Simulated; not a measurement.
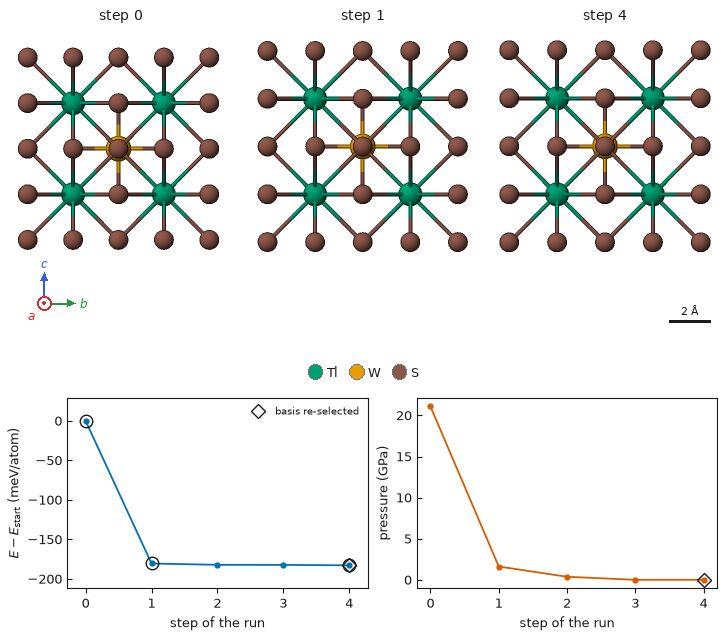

Frames of a relaxation of crystalline TlWS₃ (built on the BaTiO3 type) (coarse preliminary run), marked on the history of the run. A ball-and-stick model of the cell of the calculation, seen along the a axis.

Case: BaTiO3 type (P4/mmm, No. 123).

Theory: DFT PBE, scalar-relativistic, plane waves, PAW. (plane-wave cutoff 420 eV; k-point mesh 4 × 4 × 4; occupations gaussian; smearing width 0.1 eV; no spin polarisation; cell and atoms relaxed; force threshold 0.04 eV/Å; at most 70 steps)

> Describe the path.

The atoms keep their places relative to the cell (all moves are under 0.005 Å). The volume changes by +17.2 %, with a = b 4.527 → 4.775 Å (+5.5 %), c 4.547 → 4.789 Å (+5.3 %). Near-neighbour distances that change, for instance: S–Tl 3.201 → 3.377 Å, S–W 2.263 → 2.388 Å. The space group, which depends on the tolerance, stays P4/mmm (No. 123). Over 3 accepted moves (4 points after the start) the energy falls by 183 meV per atom. All forces vanish by symmetry, so only the cell relaxes. Pressure: 21.09 GPa at the start and 0.01 GPa at the end. At 1 point the geometry stayed and the basis and grid were re-selected for the new cell (energy shift of 0.6 meV per atom at most each time). Cost: 26 s on 1 thread of Arm Neoverse N1, with other jobs on the host, peak memory 0.38 GiB. Energy changes below include the shifts from bases selected anew. From step 0 to 1: volume +15.3 %, energy −180 meV per atom. From step 1 to 4: volume +1.7 %, energy −2.3 meV per atom.

| step | E − E(0), meV/atom | pressure, GPa | volume, Å³/atom | note |
| --- | --- | --- | --- | --- |
| 0 | 0.00 | 21.09 | 18.636 |  |
| 1 | -180.50 | 1.63 | 21.482 |  |
| 2 | -182.17 | 0.38 | 21.759 |  |
| 3 | -182.26 | 0.01 | 21.844 |  |
| 4 | -182.84 | 0.01 | 21.844 | same geometry, new basis |
